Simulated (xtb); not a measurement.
# GeP2H6 (SMILES [PH2][GeH2][PH2]): GFN-FF

Aim: the energy change on altering one bond length of GeP2H6 at GFN-FF, from 2 runs. 

Program for the calculation: xtb 6.7.1.

4 further runs of the same task are left out: 4 set aside as unsound or not needed.

## (1) The system as given

GeP2H6: 9 atoms, total charge 0, spin state singlet. As SMILES, `[PH2][GeH2][PH2]`. Geometry: a GFN2-xTB relaxation, a rough one for these elements and not checked as a minimum. This is one conformer, not always the lowest.

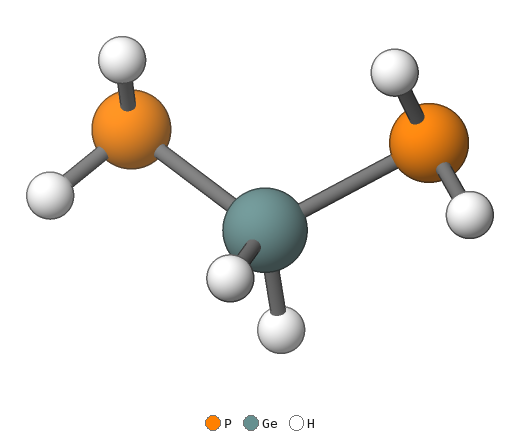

The structure, seen from a chosen angle (phosphorus orange, germanium teal, hydrogen white).

## (2) Energy and forces at GFN-FF

Input file xtb.inp:

```
$chrg 0
$spin 0
$end
```

Input file start.xyz:

```xyz
9

P     -1.58891     0.98830    -0.99044
Ge     0.34280     0.45721     0.16252
P      0.05291    -1.21313     1.73306
H     -1.57031    -0.19191    -1.72098
H     -0.89571     1.67198    -1.97792
H      0.76625     1.70650     0.91467
H      1.54021     0.21184    -0.75720
H     -0.06421    -2.20734     0.77156
H      1.41696    -1.42345     1.86473
```

Command:

```console
xtb start.xyz --gfnff --grad -I xtb.inp > run.log 2> xtb.err
```

Standard output:

```text
* xtb version 6.7.1
[...]
         ::                     SUMMARY                     ::
         :::::::::::::::::::::::::::::::::::::::::::::::::::::
         :: total energy              -0.656524218915 Eh    ::
         :: gradient norm              0.016124646126 Eh/a0 ::
         ::.................................................::
         :: bond energy               -0.690967591246 Eh    ::
         :: angle energy               0.016375079367 Eh    ::
         :: torsion energy             0.000284286641 Eh    ::
         :: repulsion energy           0.026871801997 Eh    ::
         :: electrostat energy        -0.004384179619 Eh    ::
         :: dispersion energy         -0.004684235205 Eh    ::
         :: HB energy                 -0.000000128054 Eh    ::
         :: XB energy                  0.000000000000 Eh    ::
         :: bonded atm energy         -0.000019252797 Eh    ::
         :: external energy            0.000000000000 Eh    ::
         :: add. restraining           0.000000000000 Eh    ::
         :: total charge               0.000000000000 e     ::
[...]
molecular dipole:
                 x           y           z       tot (Debye)
 q only:        0.116       0.006      -0.065       0.339
           -------------------------------------------------
          | TOTAL ENERGY               -0.656524218915 Eh   |
          | GRADIENT NORM               0.016124646126 Eh/α |
           -------------------------------------------------
########################################################################
[WARNING] Runtime exception occurred
-1- gfnff_setup: Could not read topology file.
########################################################################
[...]
```

Standard error:

```text
normal termination of xtb
```

Wall time 0.035 s (1 thread of AMD EPYC 7R13 (Zen 3), shared host).

## (3) The distorted shape

Input file coord:

```
$coord angs
    -1.5454310     1.2388240    -1.2259960  P
     0.3862790     0.7077340    -0.0730360  Ge
     0.0529100    -1.2131300     1.7330600  P
    -1.5268310     0.0586140    -1.9565360  H
    -0.8522310     1.9225040    -2.2134760  H
     0.8097290     1.9570240     0.6791140  H
     1.5836890     0.4623640    -0.9927560  H
    -0.0642100    -2.2073400     0.7715600  H
     1.4169600    -1.4234500     1.8647300  H
$end
```

Command:

```console
xtb --grad --gff -- coord | tee out.txt
```

Standard output:

```text
* xtb version 6.7.1
[...]
         ::                     SUMMARY                     ::
         :::::::::::::::::::::::::::::::::::::::::::::::::::::
         :: total energy              -0.645693927603 Eh    ::
         :: gradient norm              0.039444307413 Eh/a0 ::
         ::.................................................::
         :: bond energy               -0.675195102287 Eh    ::
         :: angle energy               0.014644138691 Eh    ::
         :: torsion energy             0.000179531728 Eh    ::
         :: repulsion energy           0.023543400913 Eh    ::
         :: electrostat energy        -0.004318151521 Eh    ::
         :: dispersion energy         -0.004534391344 Eh    ::
         :: HB energy                 -0.000000235467 Eh    ::
         :: XB energy                  0.000000000000 Eh    ::
         :: bonded atm energy         -0.000013118315 Eh    ::
         :: external energy            0.000000000000 Eh    ::
         :: add. restraining           0.000000000000 Eh    ::
         :: total charge              -0.000000000000 e     ::
[...]
molecular dipole:
                 x           y           z       tot (Debye)
 q only:        0.119       0.004      -0.062       0.342
           -------------------------------------------------
          | TOTAL ENERGY               -0.645693927603 Eh   |
          | GRADIENT NORM               0.039444307413 Eh/α |
           -------------------------------------------------
########################################################################
[WARNING] Runtime exception occurred
-1- gfnff_setup: Could not read topology file.
########################################################################
[...]
```

Standard error:

```text
normal termination of xtb
```

Run time: 0.03 s. Hardware: 1 thread of AMD EPYC 7R13 (Zen 3), shared host.

## (4) Summary of results

Level: GFN-FF.

| quantity | value |
| --- | --- |
| first shape: steric energy (arbitrary zero) | -0.65652 Eh |
| first shape: dipole moment (from atomic charges) | 0.34 D |
| first shape: dispersion energy | -12.30 kJ/mol |
| first shape: largest force on an atom | 0.366 eV/Å |
| distorted shape: steric energy (arbitrary zero) | -0.64569 Eh |
| distorted shape: dipole moment (from atomic charges) | 0.34 D |
| distorted shape: dispersion energy | -11.91 kJ/mol |
| distorted shape: largest force on an atom | 1.475 eV/Å |
| energy change with the Ge2–P3 bond stretched from 2.311 to 2.658 Å | 0.295 eV |

**Reading.** With the Ge2–P3 bond stretched from 2.311 to 2.658 Å the energy rises by 0.29 eV (6.8 kcal/mol). The first shape isn't relaxed at this level, so the change isn't measured from a minimum. The largest force (first shape) is 0.37 eV/Å: the shape isn't a stationary point for this species at this level.
